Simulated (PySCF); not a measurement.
## Electronic structure of C$_{5}$H$_{15}$NOSi$_{2}$ in real space

```xyz
24

C     2.4506    0.7223    0.2807
C     1.7729   -0.3928    0.0601
C     1.5027   -0.9196   -1.3143
C     1.1909   -1.1972    1.1925
C    -0.1826   -0.6510    1.6066
O    -1.1138   -0.8257    0.5851
Si   -2.1527    0.2407   -0.0917
N    -2.8702   -0.5615   -1.4353
Si   -1.1188    2.1673   -0.7990
H     2.6396    1.0846    1.2776
H     2.8444    1.3188   -0.5241
H     1.8337   -0.2194   -2.0769
H     2.0242   -1.8668   -1.4571
H     0.4373   -1.1071   -1.4349
H     1.0706   -2.2389    0.8912
H     1.8443   -1.1548    2.0656
H    -0.5407   -1.1914    2.4927
H    -0.0880    0.4104    1.8664
H    -3.2660    0.4274    0.8535
H    -2.4215   -0.5286   -2.3351
H    -3.2750   -1.4729   -1.2941
H    -0.0115    2.5820    0.0742
H    -0.5386    2.0888   -2.1475
H    -2.0435    3.3051   -0.8269
```

Geometry: GFN2-xTB.

The calculation used PySCF 2.14.0, PBE0/pcSseg-1, SCF density, gas phase, non-relativistic.

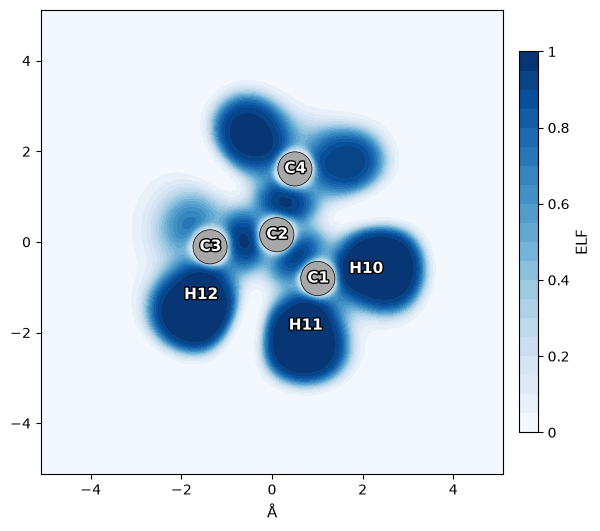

Figure 1. ELF on the plane of atoms C2, C1 and H11. Grey discs cover the atomic cores.

Q: Describe what can be read from this map.

A:
- The section cuts through C and H sites.
- C–C (1.32 Å): the ELF peaks at about 0.90 between the atoms: a short, multiple covalent bond.
- C–C (1.50 Å): the ELF peaks at about 0.95 between the atoms, as expected for a shared electron pair.

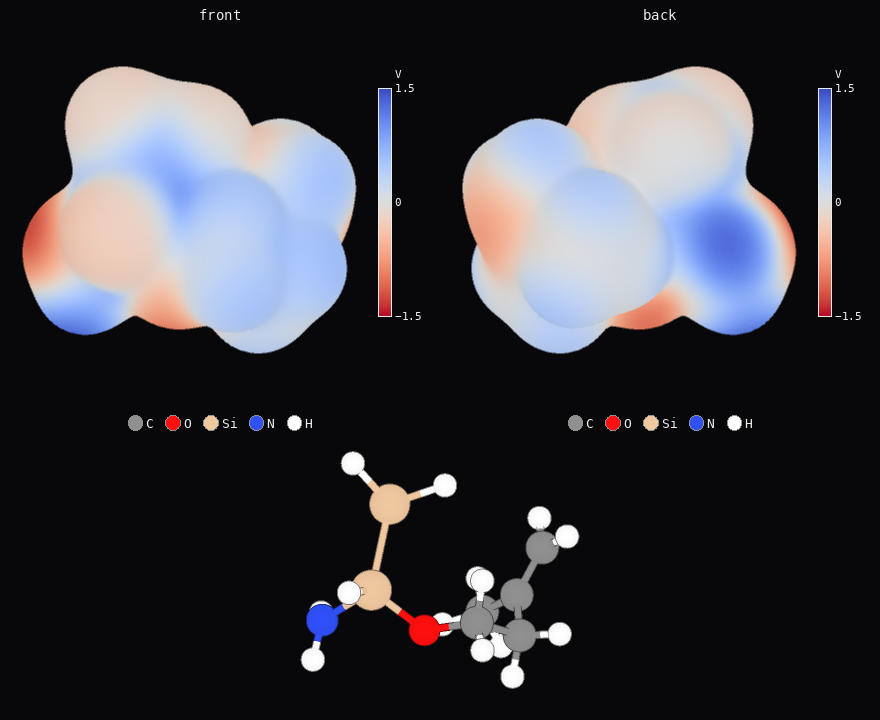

Figure 2. The molecular electrostatic potential painted on the density surface at 0.001 e/bohr³, seen from the front and from behind; red is negative and blue positive. The bare structure is drawn below in the same view.

Q: Describe the electrostatic potential map.

A: The most negative region (about −1.1 V) lies over N8, the most positive (about +1.2 V) over H20 and H21. N8 is a likely acceptor of a hydrogen bond.

Q: What dipole moment does the calculation give?

A: Its dipole moment is 1.22 D.

Time and hardware: the PBE0/pcSseg-1 NMR shielding run behind this (24 atoms in its input) needed 82 s (wall time) on one thread of Arm Neoverse V1, with a peak memory of 1.1 GiB. The host was shared, so the time is rough.
